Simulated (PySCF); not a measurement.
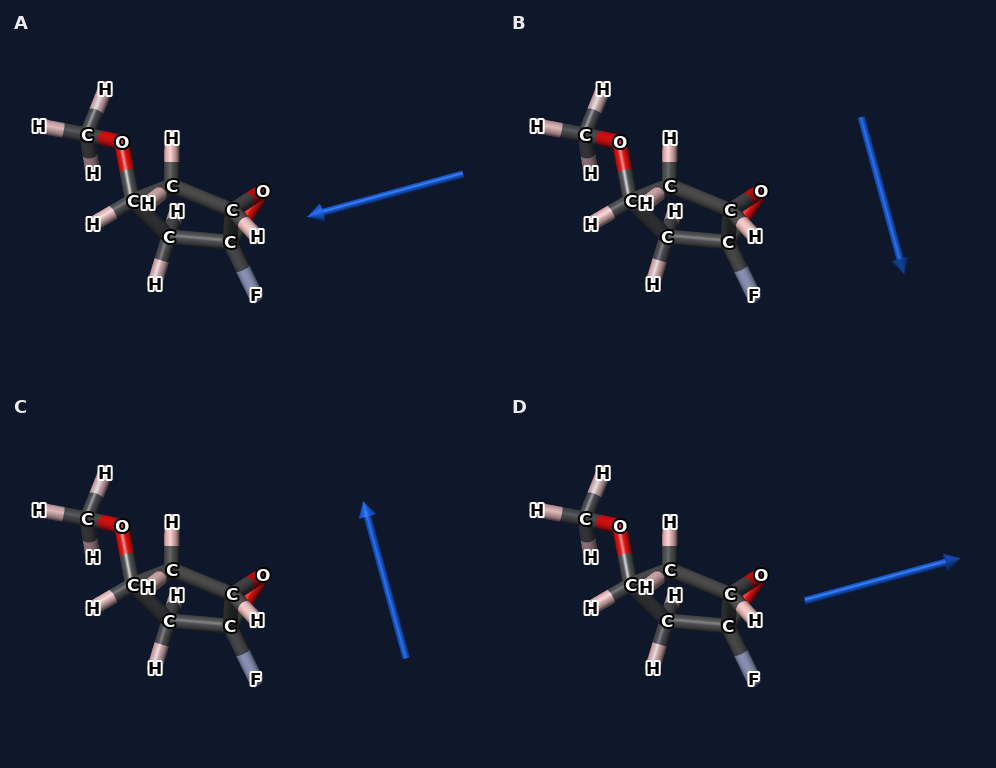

The same molecule four times, each with an arrow. Geometry: a frame of a GFN2-xTB molecular-dynamics simulation, not a minimum. Properties computed with PBE0/pcSseg-1, gas phase (PySCF 2.14.0).

Question: Which arrow points along the dipole moment, from the negative to the positive end?

Answer: A. The dipole moment is 2.79 D.

Timing: the PBE0/pcSseg-1 NMR shielding run behind this (18 atoms in its input) needed 78 s of wall time on one thread (processor not recorded).
